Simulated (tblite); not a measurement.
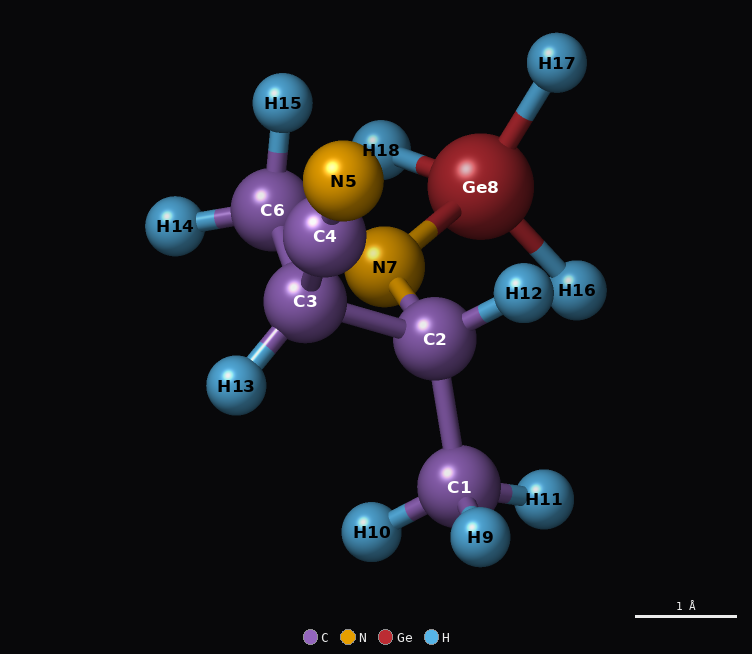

The computed structure is the end point of a GFN2-xTB optimisation. A GFN2-xTB frequency run at this geometry shows a minimum.

Give the bond lengths. Leave out bonds to hydrogen.

```
  bond  length (Å)
 C1–C2       1.516
 C2–C3       1.548
 C2–N7       1.465
 C3–C4       1.431
 C3–C6       1.540
 C4–N5       1.144
 C6–N7       1.461
N7–Ge8       1.810
```

Run time: the GFN2-xTB harmonic vibrations run behind this (18 atoms in its input) took 0.54 s on one thread of Arm Neoverse V2, with a peak memory of 0.18 GiB. The host was shared, so the time is rough.
